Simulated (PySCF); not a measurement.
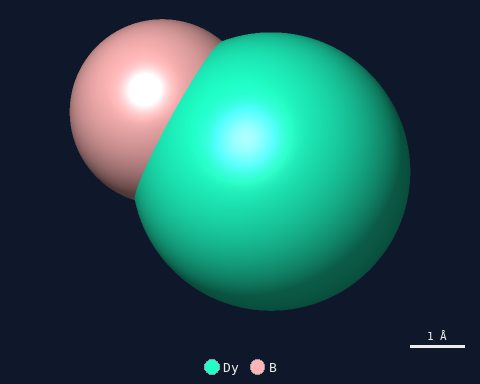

A diatomic species, drawn at its B97-3/x2c-TZVPall (UKS) bond length. State: neutral, octet. Singly occupied orbitals: π↑↑↑↑ δ↑↑ φ↑. Program: PySCF 2.14.0; spin-free X2C-1e, Gaussian nucleus.

Give the equilibrium distance, the harmonic wavenumber and the dissociation energy to ground-configuration atoms with B3LYP/x2c-TZVPall (UKS); B97-3/x2c-TZVPall (UKS); MP2/x2c-TZVPall (ROHF); PBE0/x2c-TZVPall (UKS); SCS-MP2/x2c-TZVPall (ROHF).

The species is DyB.

```tsv
level	r_e (Å)	ω_e (cm⁻¹)	D_e (eV)
B3LYP/x2c-TZVPall (UKS)	2.318	486	0.68
B97-3/x2c-TZVPall (UKS)	2.312	501	0.91
MP2/x2c-TZVPall (ROHF)	2.317	522	0.57
PBE0/x2c-TZVPall (UKS)	2.290	516	1.27
SCS-MP2/x2c-TZVPall (ROHF)	2.334	512	0.43
```

The determinant isn't a pure spin state (⟨S²⟩ up to 16.50).
